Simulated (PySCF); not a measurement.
```yaml
atoms:
  - { symbol: C, position_ang: [-1.8840, 0.3385, 0.0181] }
  - { symbol: C, position_ang: [-0.4039, 0.1512, -0.0008] }
  - { symbol: C, position_ang: [0.5029, 1.1416, -0.0893] }
  - { symbol: B, position_ang: [1.9695, 0.6043, -0.0910] }
  - { symbol: O, position_ang: [2.0123, -0.7479, 0.0006] }
  - { symbol: Si, position_ang: [0.5426, -1.4924, 0.0909] }
  - { symbol: H, position_ang: [-2.3403, -0.2022, -0.8106] }
  - { symbol: H, position_ang: [-2.3018, -0.0653, 0.9400] }
  - { symbol: H, position_ang: [-2.1526, 1.3915, -0.0578] }
  - { symbol: H, position_ang: [0.1944, 2.1787, -0.1534] }
  - { symbol: H, position_ang: [2.9683, 1.2114, -0.1623] }
  - { symbol: H, position_ang: [0.4132, -2.3446, -1.0851] }
  - { symbol: H, position_ang: [0.4750, -2.1644, 1.3830] }
```

Geometry: GFN2-xTB.

These are results of PySCF 2.14.0, PBE0/pcSseg-1, SCF density, gas phase, non-relativistic, not measurements.

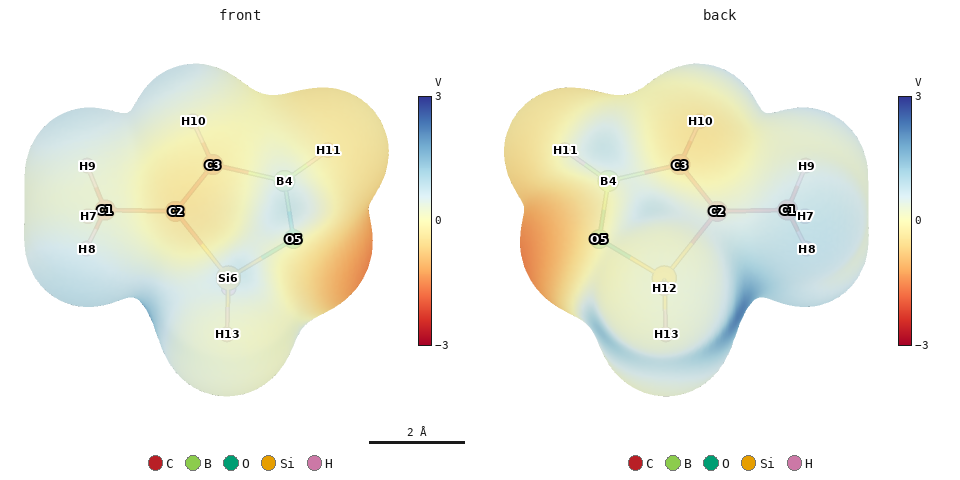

C3H7BOSi (SMILES CC1=CBO[SiH2]1). The molecular electrostatic potential painted on the density surface at 0.002 e/bohr³, seen from the front and from behind; red is negative and blue positive.

Question: Which sites attract a positive test charge, and which a negative one?

Answer: A positive charge is drawn to the negative regions and a negative charge to the positive ones. The most negative region (about −1.5 V, or −35 kcal/mol for a unit charge) lies over O5, the most positive (about +2.1 V, or +48 kcal/mol for a unit charge) over Si6. O5 is a likely acceptor of a hydrogen bond.

Question: How polar is the molecule by this calculation?

Answer: Its dipole moment is 2.49 D.

Run time: the PBE0/pcSseg-1 NMR shielding run behind this (13 atoms in its input) needed 18 s of wall time on one thread of Arm Neoverse V2, with a peak memory of 0.7 GiB. The host was shared, so the time is rough.
